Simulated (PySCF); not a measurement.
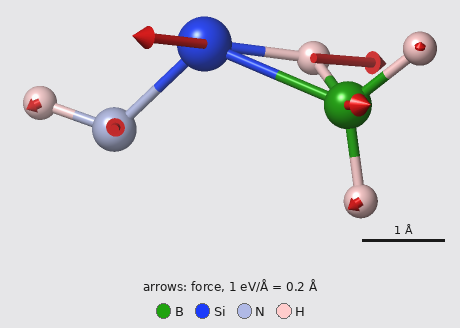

Starting geometry of BSiNH₄ with the computed forces as red arrows. The picture is a ball-and-stick view, seen at a tilt.

Theory: PySCF 2.14.0, RKS PBE-D4/def2-SVP, density fitting. 

Q: Is this structure relaxed? If not, where do the atoms go?

A: It isn't relaxed: the largest force vector, on an H atom, is 6.28 eV/Å. The final displacements follow the starting forces only in part (cosine between the two patterns 0.37). The energy falls by 68.7 kcal/mol in 33 geometry steps. The atom that moves furthest after the best rigid fit is an H atom (1.15 Å). Largest moves by element: H 1.15 Å, Si 0.67 Å, N 0.55 Å, B 0.30 Å. Among the contacts that change: H–Si 1.391 → 2.528 Å, B–H 1.150 → 1.226 Å, N–Si 1.610 → 1.556 Å, B–H 1.191 → 1.226 Å. Bonds break, among them: H–Si (1.39 → 2.53 Å). Bond angles that change, for instance: B–Si–N 116.8° → 179.4°, Si–N–H 120.2° → 179.2°, Si–B–H 42.7° → 101.4°. Cost: 3.2 min on 2 threads of Oxide Virtual Turin-like, with other jobs on the host.
